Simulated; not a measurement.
SiHOClF2 and related structures: several calculations on one system

## 1. Relaxation

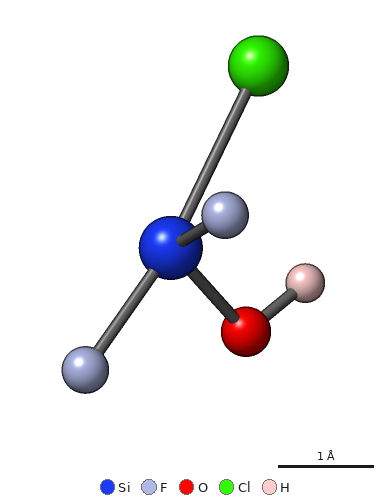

This is the input geometry for a relaxation of SiHOClF₂. A ball-and-stick model, seen from a free direction.

It is one of the separated products of a reaction.

Method: RKS PBE0-D4/def2-TZVP.

Input
```yaml
crystal:
  periodic: [false, false, false]
  atoms:
    - {symbol: Si, position_ang: [-1.376528, 0.382827, 0.446236]}
    - {symbol: F, position_ang: [-1.890097, 0.444689, -1.122793]}
    - {symbol: F, position_ang: [-1.653411, 1.919916, 0.729906]}
    - {symbol: O, position_ang: [-2.399868, -0.820025, 0.834484]}
    - {symbol: Cl, position_ang: [-0.349647, 0.219095, 2.465874]}
    - {symbol: H, position_ang: [-2.316596, -1.112525, 1.744593]}
basis:
  gaussian: {orbitals: def2-TZVP}
hamiltonian: {xc: pbe0, dispersion: d4}
relax: {f_tol: 0.005, max_steps: 200}
```

Command:
```bash
dft run in.yaml --threads 4 --pin off --events-out ev --progress --plain --max-ram 66560MiB --backend cuda --devices 0, --max-vram 37GiB
```

### What does the optimiser find from here?

After 11 accepted moves (12 points after the start) the energy has fallen by 2.380 eV. Largest force component: 3.2 eV/Å at the start, 0.0018 eV/Å at the end. The line search rejected the trial step at point 8 of the run, counted from 0. The largest move after the best rigid fit is that of Cl5, 0.86 Å. Largest moves by element: Cl 0.86 Å, F 0.80 Å, H 0.46 Å, Si 0.23 Å, O 0.16 Å. Near-neighbour distances that change, for instance: Si1–Cl5 2.272 → 2.019 Å, Si1–F2 1.652 → 1.569 Å, Si1–O4 1.626 → 1.608 Å, Si1–F3 1.587 → 1.575 Å. Bond angles that change, for instance: F2–Si1–Cl5 171.0° → 109.9°, O4–Si1–Cl5 91.1° → 112.8°, F3–Si1–Cl5 89.4° → 107.6°.

Final geometry:

```xyz
6

Si   -1.5153    0.4128    0.6316
F    -1.1292    0.3700   -0.8881
F    -2.1701    1.8162    0.9172
O    -2.5483   -0.7921    0.8879
Cl    0.1486    0.2728    1.7658
H    -2.7720   -1.0457    1.7840
```

The end point in the same view:

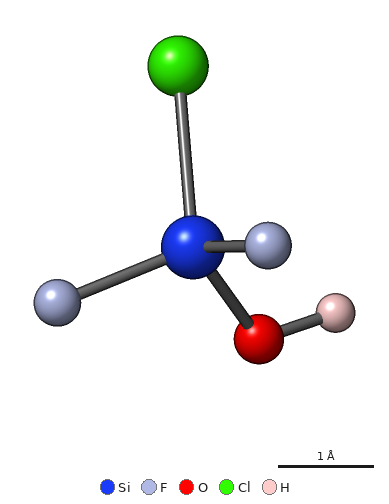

## 2. Relaxation

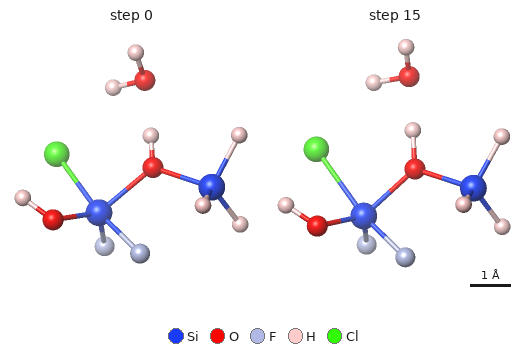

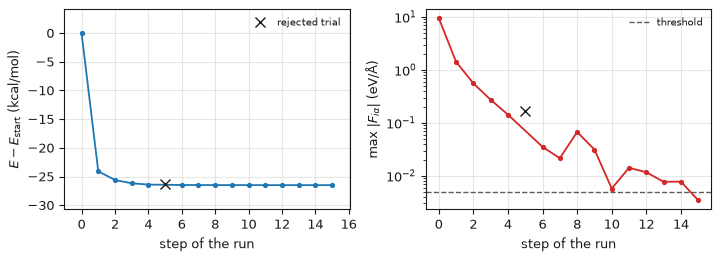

First and last geometry of a relaxation of Si$_{2}$H$_{7}$O$_{3}$ClF$_{2}$ (started from a transition state, displaced along its imaginary mode), with the history of the run. Style: ball-and-stick. Shown at a tilt.

Level of theory: RKS PBE0-D4/def2-TZVP.

Input
```yaml
crystal:
  periodic: [false, false, false]
  atoms:
    - {symbol: Si, position_ang: [-1.319827, 0.370970, 0.531108]}
    - {symbol: O, position_ang: [0.254244, 0.074539, -0.282682]}
    - {symbol: Si, position_ang: [0.412865, 0.032314, -2.014608]}
    - {symbol: F, position_ang: [-1.846081, 0.364747, -1.054448]}
    - {symbol: F, position_ang: [-1.678326, 1.933280, 0.691399]}
    - {symbol: O, position_ang: [-2.286934, -0.906693, 0.909991]}
    - {symbol: H, position_ang: [1.723100, 0.108176, 1.836923]}
    - {symbol: Cl, position_ang: [-0.391017, 0.381625, 2.395226]}
    - {symbol: H, position_ang: [0.958733, -0.019979, 0.171169]}
    - {symbol: O, position_ang: [2.176428, -0.126691, 1.056173]}
    - {symbol: H, position_ang: [0.159649, 1.373678, -2.566620]}
    - {symbol: H, position_ang: [1.858200, -0.294785, -2.100931]}
    - {symbol: H, position_ang: [-0.374133, -1.058328, -2.603916]}
    - {symbol: H, position_ang: [-2.157047, -1.166000, 1.826803]}
    - {symbol: H, position_ang: [2.510046, -1.066853, 1.204515]}
basis:
  gaussian: {orbitals: def2-TZVP}
hamiltonian: {xc: pbe0, dispersion: d4}
relax: {f_tol: 0.005, max_steps: 200}
```

Launched with:
```bash
dft run in.yaml --threads 4 --pin off --events-out ev --progress --plain --max-ram 66560MiB --backend cuda --devices 0, --max-vram 37GiB
```

### Did the run converge, and what did it change?

It converged. H15 moves most after the best rigid fit: 0.28 Å. By element the largest moves are H 0.28 Å, Cl 0.18 Å, O 0.16 Å, F 0.11 Å, Si 0.10 Å. Near-neighbour distances that change, for instance: O2–H9 0.843 → 1.033 Å, Si1–Cl8 2.083 → 2.272 Å, O10–H15 1.009 → 0.961 Å, H7–O10 0.933 → 0.976 Å. Bond angles that change, for instance: O2–Si1–Cl8 90.9° → 87.3°, Si1–O6–H14 110.4° → 113.4°, F4–Si1–F5 91.6° → 94.5°. The energy falls by 26.5 kcal/mol in 14 accepted moves (15 points after the start). Largest force component: 9.6 eV/Å at the start, 0.0034 eV/Å at the end. The line search rejected the trial step at point 5 of the run, counted from 0.

## 3. Reaction

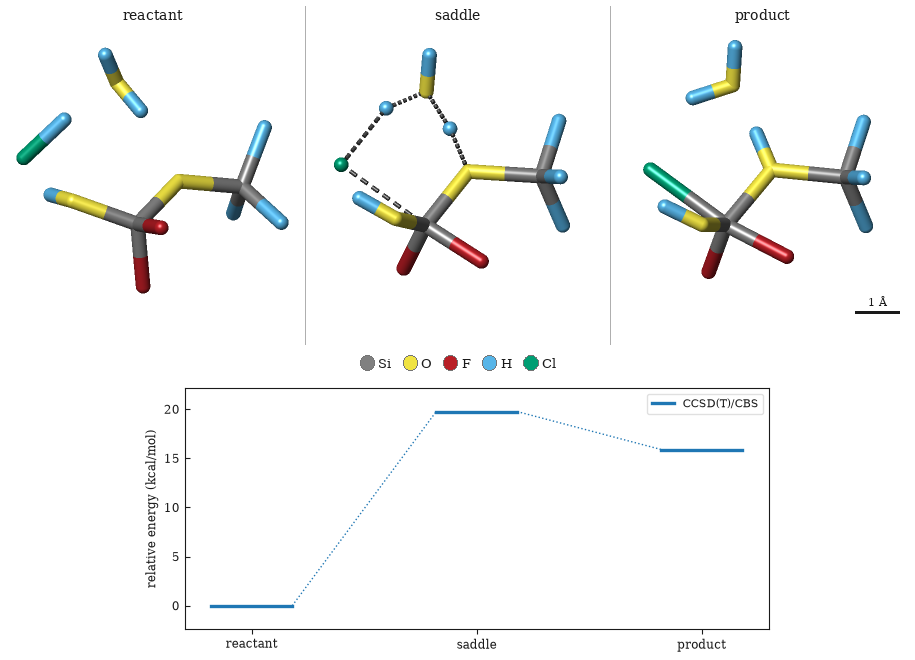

A reaction step of Si2H7O3ClF2, with its energy diagram. The picture is a stick view, seen at a tilt. Dashed sticks mark bonds that form or break.

Stationary points at PBE0-D4/def2-TZVP, single-point energies with CCSD(T)/CBS (def2-TZVPP where no basis is named). The energies are electronic, without zero-point or thermal terms, and both ends are the minima reached downhill from the saddle, with any fragments still in contact. CCSD(T)/CBS stands for a frozen-core estimate: MP2 correlation extrapolated from def2-TZVPP and def2-QZVPP, CCSD(T) minus MP2 from the smaller set.

### What happens, and what does it cost?

Counted by bonded pieces, the reactant holds HCl + H₂O + Si₂H₄O₂F₂ and the product holds H₂O + Si₂H₅ClO₂F₂. From the reactant over the saddle to the product, bonds form: Cl–Si (4.08 → 2.53 → 2.27 Å), H–O (1.91 → 1.23 → 1.03 Å), H–O (1.61 → 1.03 → 0.98 Å). Bonds break: Cl–H (1.34 → 1.85 → 2.22 Å), H–O (0.97 → 1.17 → 1.48 Å). The saddle has one imaginary mode, 286i cm⁻¹. With CCSD(T)/CBS the barrier is 19.8 kcal/mol from the reactant and 3.9 kcal/mol from the product, and the product lies 15.9 kcal/mol above the reactant.

Wall time of the runs, where recorded: PBE0-D4/def2-TZVP relaxation (6 atoms), 22 s; PBE0-D4/def2-TZVP (15 atoms), 53 s; PBE0-D4/def2-TZVP vibrational analysis (3 runs, 15 atoms), 2 to 3.6 min each. They ran on one NVIDIA H100 GPU, with 4 threads of AMD EPYC 7R13. This isn't a like-for-like benchmark. The hosts and some GPUs were shared, so the times are rough. The program was a development build.
